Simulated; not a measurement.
**B2 (SMILES B#B): levels of theory compared**

Aim: a comparison of 6 runs (UB2PLYP/6-31G, UB3LYP/6-31G, UBHLYP/6-31G, UCAM-B3LYP/6-31G, UHSE06/6-31G, UPBE0/3-21G) of B2. 

The results are computed with an electronic-structure code.

45 further runs of the same task are left out: 2 that didn't finish, 43 set aside as unsound or not needed.

**1. The molecule**

B2: 2 atoms, total charge 0, spin state triplet. As SMILES, `B#B`. The B2–B1 distance was set to 2.108 Å, away from the relaxed value.

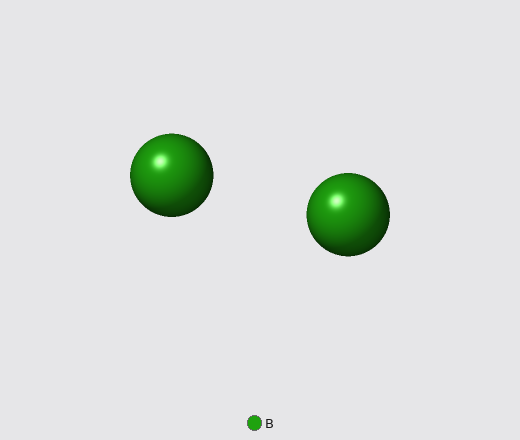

Viewed from a chosen angle; boron green.

**2. A single-point energy at UB2PLYP/6-31G (run 1)**

File run.yaml:

```yaml
crystal:
  periodic: [false, false, false]
  atoms:
    - {symbol: B, position_ang: [0.000000, 0.000000, -0.702580]}
    - {symbol: B, position_ang: [0.000000, 0.000000, 1.405120]}
basis:
  gaussian: {orbitals: 6-31G}
hamiltonian: {xc: {name: B2PLYP}}
correlation: {frozen_orbitals: {B: 1}}
accuracy: high
magnetization: {spin_polarized: true, initial_magnetization: 2}
```

Command:

```console
dft run run.yaml --threads 1 --pin off --max-ram 2610MiB --events-out events.jsonl --progress --plain --runs-dir runs
```

The program printed:

```text
Warning: RAYON_NUM_THREADS=1 ignored (pool sized by the plan → 1); use --threads N
Functional definition: B2PLYP
  name "B2PLYP"
  parameter a = 0.53
  parameter c = 0.27
  exchange = (1 - a)*b88_x + a*exact_x
  correlation = (1 - c)*lyp_c + c*(mp2_os + mp2_ss)
411 factors; integrals over basis functions are off by at most 3.2e-9 eV
mean field evaluation 1: about -1340.6493 eV, gradient 2.8e0 eV
mean field evaluation 2: about -1340.6499 eV, gradient 2.8e0 eV
mean field evaluation 4: about -1340.8255 eV, gradient 2.7e-1 eV
mean field evaluation 8: about -1340.8275 eV, gradient 5.2e-4 eV
mean field evaluation 16: about -1340.8275 eV, gradient 7.3e-8 eV
mean field evaluation 32: about -1340.6382 eV, gradient 1.2e0 eV
mean field -1340.82752528 eV, -49.2745027086 hartree, gradient 5.0e-9 eV, S^2 2.017753; 6 other end points of the search recorded, 0 dependent functions left out
2 core orbitals not correlated: weight in the atoms' cores, before any rotation towards them, 1.000 or more for the frozen orbitals, at most 0.000 for the correlated occupied ones
reference -1340.82754255 eV, -49.2745033430 hartree; 4, 2 occupied and 12, 14 virtual orbitals, 411 factors
second order -2.70783437 eV of doubles, -0.00000000 eV of singles
Total energy: -1341.55865783 eV, -49.3013713340 hartree
```

Run time: 1.8 s. Hardware: 1 thread of Arm Neoverse N1, shared host; peak memory 0.094 GiB.

**3. The energy at UB3LYP/6-31G (run 2)**

File in.yaml:

```yaml
crystal:
  periodic: [false, false, false]
  atoms:
    - symbol: B
      position_ang: [0.000000, 0.000000, -0.702580]
    - symbol: B
      position_ang: [0.000000, 0.000000, 1.405120]
basis:
  gaussian: {orbitals: 6-31G}
magnetization: {spin_polarized: true, initial_magnetization: 2}
hamiltonian: {xc: {name: B3LYP}}
accuracy: high
```

Command:

```console
dft run in.yaml --threads 1 --pin off --max-ram 2610MiB --events-out events.jsonl --progress --plain --runs-dir runs
```

The program printed:

```text
Warning: RAYON_NUM_THREADS=1 ignored (pool sized by the plan → 1); use --threads N
Functional definition: B3LYP
  name "B3LYP"
  parameter a0 = 0.2
  parameter ax = 0.72
  parameter ac = 0.81
  exchange = (1 - a0 - ax)*slater_x + ax*b88_x + a0*exact_x
  correlation = (1 - ac)*vwn_rpa_c + ac*lyp_c
411 factors; integrals over basis functions are off by at most 3.2e-9 eV
mean field evaluation 1: about -1343.6419 eV, gradient 2.3e0 eV
mean field evaluation 2: about -1343.7178 eV, gradient 5.6e-1 eV
mean field evaluation 4: about -1343.7225 eV, gradient 1.7e-1 eV
mean field evaluation 8: about -1343.7233 eV, gradient 2.3e-4 eV
mean field evaluation 16: about -1343.7233 eV, gradient 5.4e-8 eV
mean field evaluation 32: about -1342.7178 eV, gradient 3.6e0 eV
mean field -1343.72325776 eV, -49.3809189143 hartree, gradient 1.0e-8 eV, S^2 2.006027; 3 other end points of the search recorded, 0 dependent functions left out
reference -1343.72328467 eV, -49.3809199032 hartree; 6, 4 occupied and 12, 14 virtual orbitals, 411 factors
Total energy: -1343.72328467 eV, -49.3809199032 hartree
```

It took 1.7 s on 1 thread of Arm Neoverse N1, shared host.

Run 3 isn't shown in full; the table further down has it.

**4. The energy at UCAM-B3LYP/6-31G (run 4)**

File job.yaml:

```yaml
crystal:
  periodic: [false, false, false]
  atoms:
    - {symbol: B, position_ang: [0.000000, 0.000000, -0.702580]}
    - {symbol: B, position_ang: [0.000000, 0.000000, 1.405120]}
basis:
  gaussian: {orbitals: 6-31G}
magnetization: {spin_polarized: true, initial_magnetization: 2}
hamiltonian: {xc: {name: CAM-B3LYP}}
accuracy: high
```

Command:

```console
dft run job.yaml --threads 1 --pin off --max-ram 2610MiB --events-out events.jsonl --progress --plain --runs-dir runs
```

The program printed:

```text
Warning: RAYON_NUM_THREADS=1 ignored (pool sized by the plan → 1); use --threads N
Functional definition: CAM-B3LYP
  name "CAM-B3LYP"
  parameter alpha = 0.19
  parameter beta = 0.46
  parameter omega = 0.33/bohr
[... 1 set-up line as earlier in the session ...]
  exchange = (1 - alpha - beta)*b88_x + beta*b88_x_sr(omega) + alpha*exact_x + beta*exact_x_lr(omega)
  correlation = (1 - ac)*vwn5_c + ac*lyp_c
411 factors; integrals over basis functions are off by at most 3.2e-9 eV
172 factors; integrals over basis functions are off by at most 2.7e-9 eV
mean field evaluation 1: about -1342.1100 eV, gradient 2.5e0 eV
mean field evaluation 2: about -1342.2204 eV, gradient 8.9e-1 eV
mean field evaluation 4: about -1342.2418 eV, gradient 2.4e-1 eV
mean field evaluation 8: about -1342.2436 eV, gradient 4.4e-4 eV
mean field evaluation 16: about -1342.2436 eV, gradient 8.6e-8 eV
mean field -1342.24357494 eV, -49.3265415737 hartree, gradient 8.6e-9 eV, S^2 2.012490; 2 other end points of the search recorded, 0 dependent functions left out
reference -1342.24358796 eV, -49.3265420523 hartree; 6, 4 occupied and 12, 14 virtual orbitals, 411 factors
Total energy: -1342.24358796 eV, -49.3265420523 hartree
```

Wall time 1.6 s (1 thread of Arm Neoverse N1, shared host); peak memory 0.091 GiB.

Run 5 isn't shown in full; the table further down has it.

**5. The energy at UPBE0/3-21G (run 6)**

File input.yaml:

```yaml
crystal:
  periodic: [false, false, false]
  atoms:
    - symbol: B
      position_ang: [0.000000, 0.000000, -0.702580]
    - symbol: B
      position_ang: [0.000000, 0.000000, 1.405120]
basis:
  gaussian: {orbitals: 3-21G.json}
accuracy: high
magnetization: {spin_polarized: true, initial_magnetization: 2}
hamiltonian: {xc: {name: PBE0}}
```

The basis set 3-21G is read from a file made from the Basis Set Exchange's data (not shown).

Command:

```console
dft run input.yaml --threads 1 --pin off --max-ram 2610MiB --events-out events.jsonl --progress --plain --runs-dir runs
```

The program printed:

```text
Warning: RAYON_NUM_THREADS=1 ignored (pool sized by the plan → 1); use --threads N
Functional definition: PBE0
  name "PBE0"
  parameter a = 0.25
  parameter kappa = 0.804
  parameter beta = 0.06672455060314922
  exchange = (1 - a)*pbe_x(kappa = kappa, mu = beta*pi^2/3) + a*exact_x
  correlation = pbe_c(beta = beta)
390 factors; integrals over basis functions are off by at most 2.9e-9 eV
mean field evaluation 1: about -1334.0137 eV, gradient 2.2e0 eV
mean field evaluation 2: about -1334.0906 eV, gradient 5.6e-1 eV
mean field evaluation 4: about -1334.0963 eV, gradient 1.6e-1 eV
mean field evaluation 8: about -1334.0970 eV, gradient 1.8e-4 eV
mean field evaluation 16: about -1334.0970 eV, gradient 1.2e-7 eV
mean field evaluation 32: about -1334.0970 eV, gradient 1.2e-8 eV
mean field -1334.09698769 eV, -49.0271600141 hartree, gradient 1.2e-8 eV, S^2 2.008133; 4 other end points of the search recorded, 0 dependent functions left out
reference -1334.09698937 eV, -49.0271600761 hartree; 6, 4 occupied and 12, 14 virtual orbitals, 390 factors
Total energy: -1334.09698937 eV, -49.0271600761 hartree
```

It took 1.4 s on 1 thread of Arm Neoverse N1, shared host.

**6. Overview of the runs**

```
run             level  frozen core orbitals  energy (Eh)   ⟨S²⟩  wall time
  1     UB2PLYP/6-31G                     2   -49.301371  2.018      1.8 s
  2      UB3LYP/6-31G                     –   -49.380920  2.006      1.7 s
  3      UBHLYP/6-31G                     –   -49.346888  2.015      1.4 s
  4  UCAM-B3LYP/6-31G                     –   -49.326542  2.012      1.6 s
  5      UHSE06/6-31G                     –   -49.293646  2.008      2.4 s
  6       UPBE0/3-21G                     –   -49.027160  2.008      1.4 s
```

**7. Results**

| quantity | value |
| --- | --- |
| run 6: total energy | -49.02716 Eh |
| run 6: ⟨S²⟩ | 2.008 |

What this shows: Totals of different functionals can't be ranked against each other. All runs together took 10 s, the longest 2.4 s.
